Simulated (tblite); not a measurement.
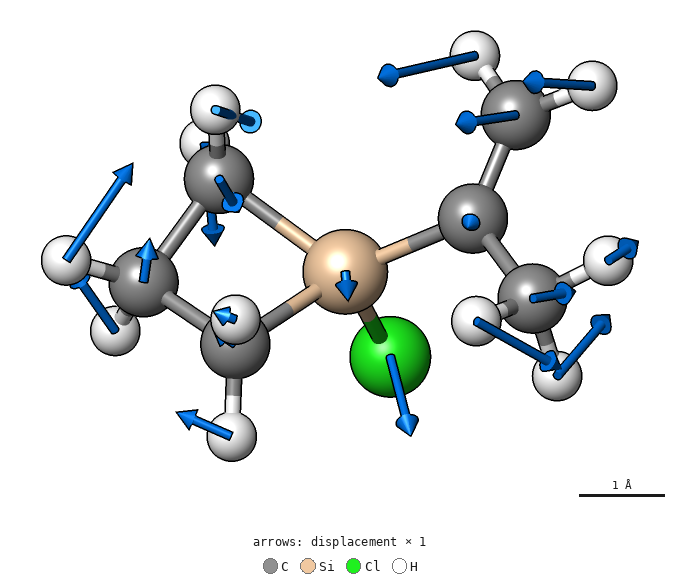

This is a relaxation of C$_{6}$H$_{11}$ClSi. The starting structure is drawn; blue arrows show the displacements, at their true length. The two geometries are superimposed by the best rigid fit.

Style: ball-and-stick. Shown from a free direction.

These are results of GFN2-xTB geometry optimisation, gas phase (tblite), not measurements. 

### What did the optimiser do to the structure, and how much energy did it gain?

An H atom moves most after the best rigid fit: 1.94 Å. Largest moves by element: H 1.94 Å, Cl 1.26 Å, C 1.20 Å, Si 0.39 Å. Near-neighbour distances that change, for instance: C–Si 1.819 → 1.893 Å, C–Si 1.865 → 1.913 Å, C–C 1.526 → 1.498 Å, C–C 1.570 → 1.543 Å. Bond angles that change, for instance: C–C–C 95.7° → 100.6°, Si–C–H 113.5° → 118.1°, C–C–H 114.3° → 111.0°. Among other motions, torsion angles change about C–Si by about 70°, C–C by about 40°, C–C by about 40°. Over 196 geometry steps the energy falls by 32.6 kJ/mol. Cost: 1.5 s on 1 thread of Arm Neoverse V2, on a shared host.
